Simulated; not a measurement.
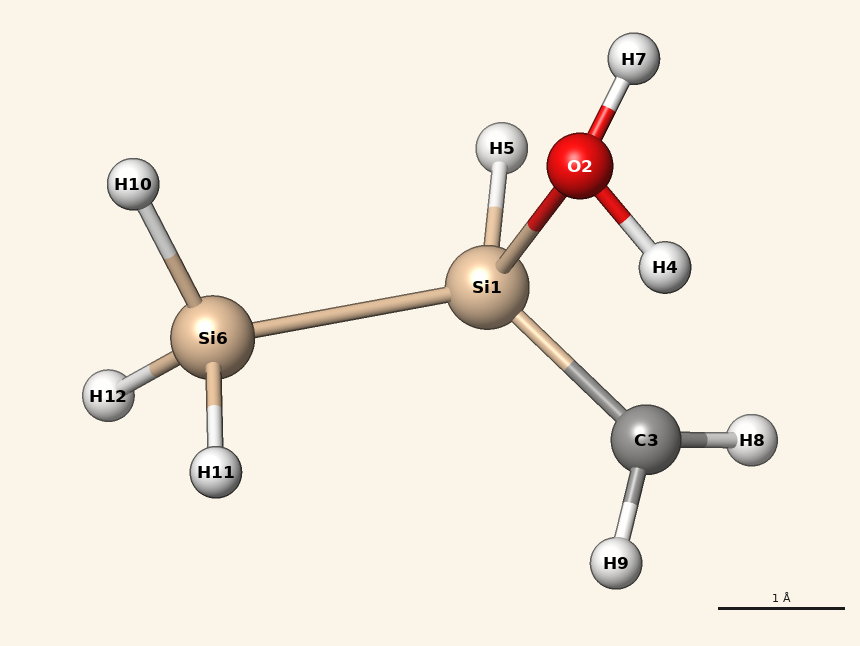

Orthographic view with a scale bar. The geometry was computed by a saddle-point search with PBE0-D4/def2-TZVP.

Give an XYZ file in the frame of the picture: x to the right, y up, z towards the viewer, origin at the mean of the atomic positions.

```xyz
12
CH8OSi2
Si   0.20   0.21  -0.57
O    0.93   1.17   0.96
C    1.46  -1.00  -0.42
H    1.61   0.36   0.83
H    0.31   1.31  -1.56
Si  -1.98  -0.19   0.16
H    1.36   2.02   0.79
H    2.29  -1.01  -1.12
H    1.22  -1.98  -0.02
H   -2.62   1.03   0.74
H   -1.96  -1.26   1.20
H   -2.81  -0.65  -0.99
```

A run of the calculation behind this (12 atoms in its input) took 16 s on 4 threads of Arm Neoverse V2. The host was shared with other jobs. The program was a development build.
